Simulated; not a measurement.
System: atomic moscovium (Mc), configuration [Rn] 5f14 6d8 7s2 7p3 7d2 (high spin). The calculation used the in-house radial solver at this level: scalar-relativistic Kohn-Sham, PBEsol, spin-polarised, spherical densities, point nucleus.

```
Z 115
configuration [Rn] 5f14 6d8 7s2 7p3 7d2
relativity scalar-relativistic
functional pbe_sol,pbe_sol
spin polarised
nucleus point
c 137.035999084
```

Wanted: the radial spin density.

The curve integrates to 7 unpaired electrons, held by 6d (+2), 7p (+3) and 7d (+2). Its largest value, 2.02 electrons/bohr, lies near r = 1.2 bohr. Regions of the opposite sign are negligible.

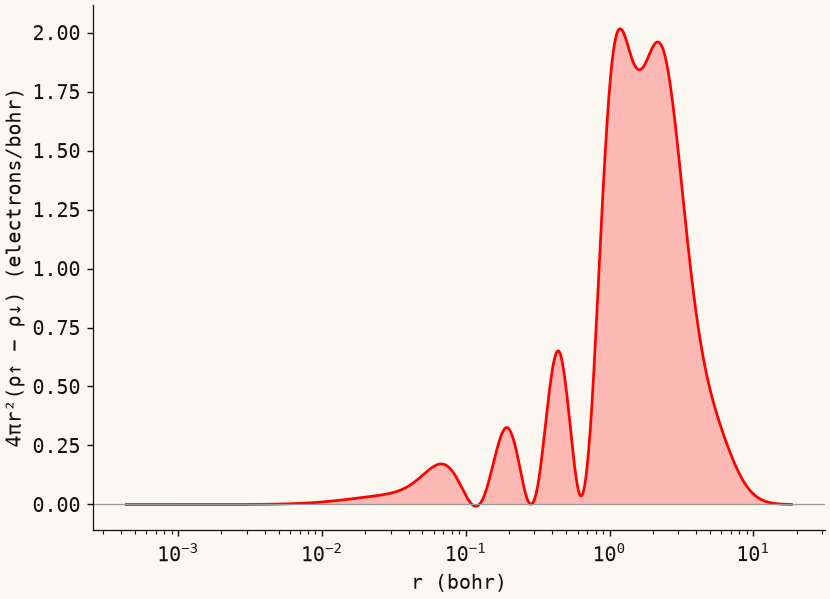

Cost: the run behind this took 0.55 s (wall time) on one thread (processor not recorded).
